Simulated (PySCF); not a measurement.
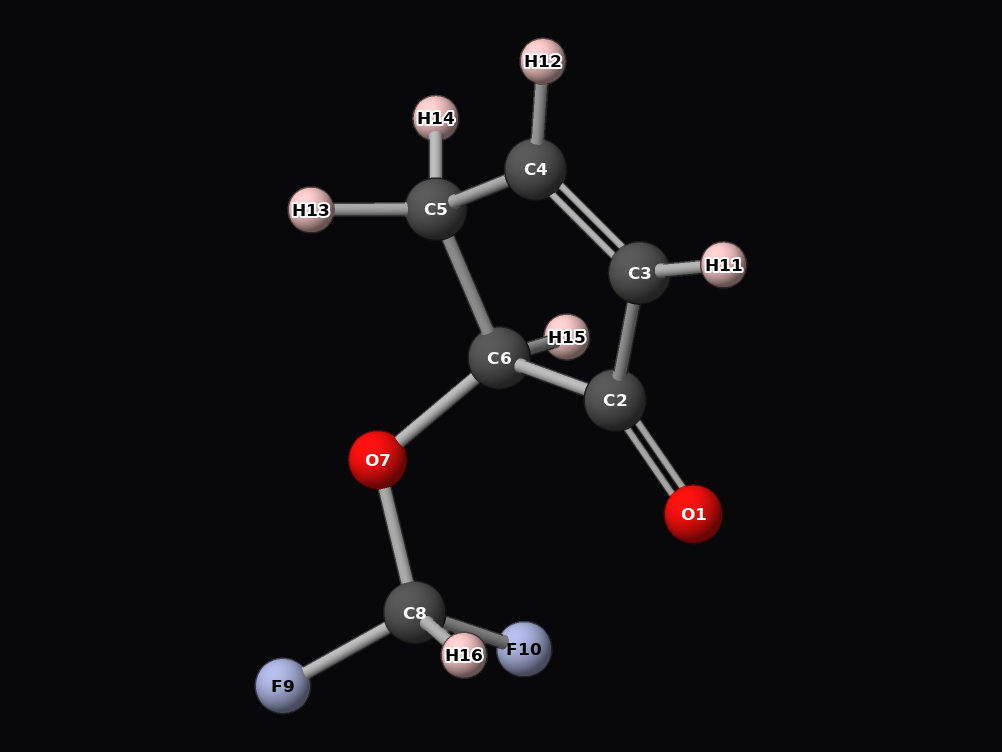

The questions are on isotropic NMR shieldings of the C atoms. Geometry: a frame of a GFN2-xTB molecular-dynamics simulation, not a minimum. Properties computed with GIAO PBE0/pcSseg-1 NMR shielding, non-relativistic, gas phase (PySCF 2.14.0).

Which C atom is the most shielded (lowest chemical shift)?

Answer. C5 (147.4 ppm).

Which C atom is the least shielded (highest chemical shift)?

Answer. C2 (−27.2 ppm).

How wide is the range of C shifts?

Answer. 174.6 ppm.

Give the isotropic NMR shieldings of the C atoms atom by atom.

```tsv
atom	σ (ppm)
C2	−27.2
C3	39.3
C4	12.9
C5	147.4
C6	111.5
C8	60.6
```

Cost: the PBE0/pcSseg-1 NMR shielding run behind this (16 atoms in its input) took 89 s on one thread (processor not recorded).
